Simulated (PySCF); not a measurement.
Geometry relaxation of C₂H₆AlCl

System: C₂H₆AlCl, SMILES [CH3][Al]([CH3])[Cl].
Method: PBE0-D3(BJ)/def2-SVPD geometry optimisation, gas phase (PySCF 2.14.0).

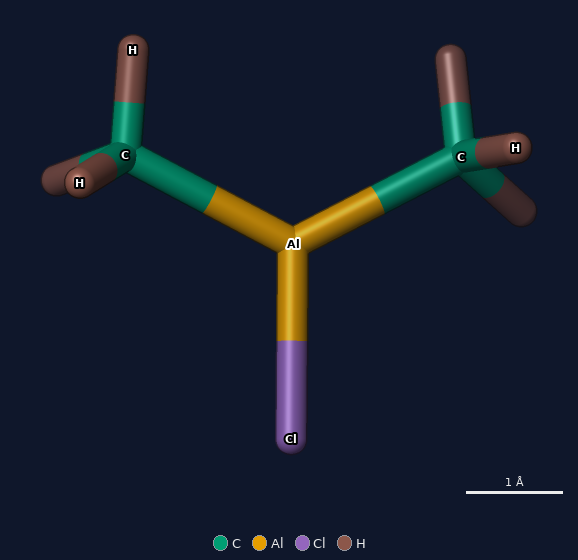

**Figure 1.** The starting structure (stick view, seen at a tilt). Sticks mark near contacts.

Input file:
```
{"job": {"xc": "PBE0", "basis": "def2-SVPD", "d3": "d3bj", "grid": 2, "kind": "geom"}, "charge": 0, "multiplicity": 1}
C      1.015220     1.464590     0.216600
Al     0.460315    -0.438055     0.002503
C     -1.415521    -1.071750    -0.227915
Cl     1.917198    -1.863963     0.034943
H      1.967944     1.663546    -0.285948
H      0.281840     2.169453    -0.180902
H      1.165270     1.730872     1.267818
H     -1.554318    -1.583267    -1.186592
H     -1.684473    -1.802993     0.542009
H     -2.153474    -0.268433    -0.182515
```

The first line tells a small driver script what to run in PySCF; the rest is the geometry in Å.

Run on 1 CPU thread, shared host.

Run as:
```bash
OMP_NUM_THREADS=1 python <driver script> task.json out
```

What the program printed:
```
step   0  E = -781.91029606  max force = 0.032353
step   1  E = -781.91390177  max force = 0.003174
step   2  E = -781.91432786  max force = 0.002785
step   3  E = -781.91458757  max force = 0.001639
step   4  E = -781.91463160  max force = 0.000541
step   5  E = -781.91463628  max force = 0.000206
optimisation converged
```

Trajectory as extended XYZ (Å, eV, eV/Å), 6 frames, from step=0 to step=5:
```
10
Properties=species:S:1:pos:R:3:forces:R:3 step=0 energy=-21276.86290
C     1.0152    1.4646    0.2166   -0.1007  -0.7147  -0.1479
Al    0.4603   -0.4381    0.0025   -1.6636   1.5885  -0.0218
C    -1.4155   -1.0717   -0.2279    0.6963   0.1880   0.0912
Cl    1.9172   -1.8640    0.0349    1.2086  -1.1638   0.0334
H     1.9679    1.6636   -0.2859    0.1938  -0.0217  -0.1043
H     0.2818    2.1694   -0.1809   -0.2708   0.1313  -0.1293
H     1.1653    1.7309    1.2678    0.0179  -0.0274   0.2910
H    -1.5543   -1.5833   -1.1866    0.0510  -0.1061  -0.2244
H    -1.6845   -1.8030    0.5420    0.0115  -0.1618   0.1899
H    -2.1535   -0.2684   -0.1825   -0.1440   0.2877   0.0222
10
Properties=species:S:1:pos:R:3:forces:R:3 step=1 energy=-21276.96102
C     0.9988    1.3785   -0.5208   -0.0742   0.1048   0.1632
Al    0.3882   -0.3930    0.0007    0.1624  -0.0858  -0.0223
C    -1.3936   -0.9824    0.5042   -0.1293   0.0342  -0.1586
Cl    1.9108   -1.8989    0.0408   -0.0494   0.0194   0.0149
H     1.8847    1.3899   -1.1718   -0.0129  -0.1068   0.0041
H     0.2255    2.0200   -0.9725   -0.0145  -0.0556   0.0259
H     1.2993    1.8702    0.4245    0.0139   0.0730  -0.0774
H    -1.7474   -1.6289   -0.3208   -0.0566   0.0076   0.0658
H    -1.4471   -1.5962    1.4163    0.1199   0.0284  -0.0124
H    -2.1191   -0.1585    0.5995    0.0408  -0.0191  -0.0032
10
Properties=species:S:1:pos:R:3:forces:R:3 step=2 energy=-21276.97261
C     0.9862    1.3721   -0.5076    0.0248   0.0720   0.1432
Al    0.4080   -0.4109    0.0001    0.0633  -0.0298  -0.0058
C    -1.3860   -0.9701    0.4895   -0.0698  -0.0423  -0.1427
Cl    1.9251   -1.9197    0.0468   -0.0515   0.0322   0.0097
H     1.8659    1.3797   -1.1664    0.0052  -0.0343  -0.0225
H     0.1980    1.9927   -0.9603   -0.0251  -0.0443  -0.0111
H     1.2885    1.8845    0.4251    0.0134   0.0391  -0.0570
H    -1.7626   -1.6176   -0.3232   -0.0431  -0.0026   0.0486
H    -1.4280   -1.5757    1.4065    0.0524  -0.0014   0.0261
H    -2.0952   -0.1343    0.5897    0.0303   0.0113   0.0115
10
Properties=species:S:1:pos:R:3:forces:R:3 step=3 energy=-21276.97968
C     0.9862    1.3745   -0.4922    0.0624   0.0039   0.0834
Al    0.4165   -0.4169    0.0005   -0.0269   0.0220   0.0055
C    -1.3866   -0.9698    0.4717    0.0111  -0.0634  -0.0843
Cl    1.9240   -1.9294    0.0573   -0.0093   0.0053   0.0056
H     1.8590    1.3678   -1.1612   -0.0057   0.0107  -0.0256
H     0.1850    1.9689   -0.9559   -0.0219  -0.0085  -0.0337
H     1.2926    1.9176    0.4196    0.0039   0.0026  -0.0195
H    -1.7928   -1.6196   -0.3227   -0.0086   0.0006   0.0184
H    -1.4040   -1.5683    1.3950   -0.0018   0.0020   0.0280
H    -2.0800   -0.1241    0.5879   -0.0031   0.0248   0.0222
10
Properties=species:S:1:pos:R:3:forces:R:3 step=4 energy=-21276.98088
C     0.9913    1.3779   -0.4865    0.0248  -0.0093   0.0267
Al    0.4139   -0.4134    0.0020   -0.0262   0.0210   0.0041
C    -1.3897   -0.9741    0.4648    0.0146  -0.0208  -0.0278
Cl    1.9175   -1.9277    0.0643    0.0115  -0.0101   0.0052
H     1.8602    1.3631   -1.1611   -0.0057   0.0088  -0.0131
H     0.1875    1.9635   -0.9585   -0.0046   0.0016  -0.0156
H     1.3007    1.9331    0.4159   -0.0010  -0.0031  -0.0034
H    -1.8050   -1.6255   -0.3224    0.0020   0.0012   0.0020
H    -1.3962   -1.5693    1.3912   -0.0087   0.0044   0.0112
H    -2.0803   -0.1268    0.5904   -0.0067   0.0063   0.0109
10
Properties=species:S:1:pos:R:3:forces:R:3 step=5 energy=-21276.98100
C     0.9939    1.3787   -0.4859    0.0037  -0.0049   0.0031
Al    0.4120   -0.4112    0.0033   -0.0106   0.0092   0.0022
C    -1.3912   -0.9756    0.4634    0.0040  -0.0009  -0.0046
Cl    1.9154   -1.9262    0.0688    0.0091  -0.0073   0.0054
H     1.8611    1.3620   -1.1628   -0.0022   0.0017  -0.0041
H     0.1904    1.9635   -0.9603    0.0003   0.0012  -0.0030
H     1.3046    1.9359    0.4145   -0.0002  -0.0007  -0.0004
H    -1.8063   -1.6278   -0.3229    0.0022   0.0005  -0.0010
H    -1.3969   -1.5695    1.3910   -0.0037   0.0027   0.0011
H    -2.0830   -0.1290    0.5909   -0.0026  -0.0015   0.0012
```

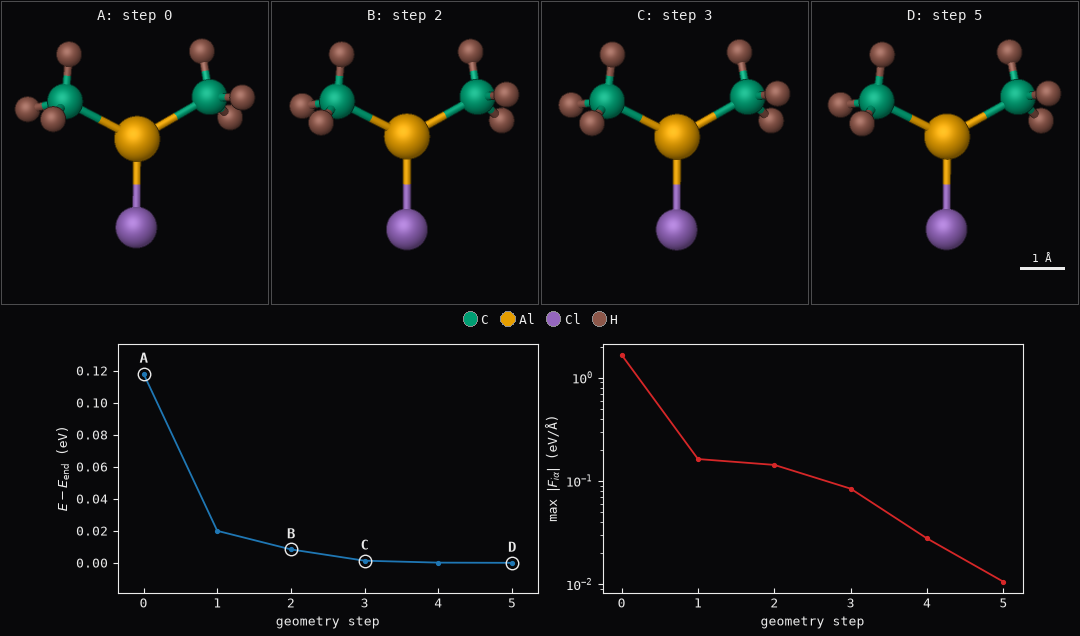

**Figure 2.** Frames of the relaxation (ball-and-stick view, seen at a tilt) above the curves, on which the letters mark them (steps are counted from 0).

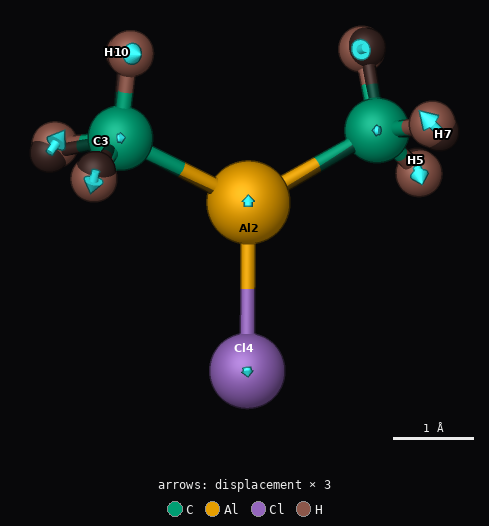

**Figure 3.** Start (faint) and end (solid) with the displacements as teal arrows, magnified 3 times (ball-and-stick view, seen at a tilt). The two geometries are laid on each other by the best rigid fit. The largest move after the best rigid fit is that of H10, 0.14 Å. By element the largest moves are H 0.14 Å, Al 0.05 Å, Cl 0.05 Å, C 0.04 Å. Among the contacts that change: Al2–Cl4 2.039 → 2.135 Å, Al2–C3 1.993 → 1.945 Å, C1–H6 1.092 → 1.101 Å, C1–H5 1.095 → 1.100 Å. Over 5 geometry steps the energy falls by 0.118 eV. Largest force component: 1.7 eV/Å at the start, 0.011 eV/Å at the end. (Atoms are counted from 1 in the order of the input.)

Summary:

```csv
quantity,value
outcome,converged
total energy,−781.914636 hartree
dipole moment,2.33 D
point group,C1
wall time,40 s
peak memory,0.56 GiB
```

Hardware used: one thread of Arm Neoverse V1. The machine was shared with other jobs.
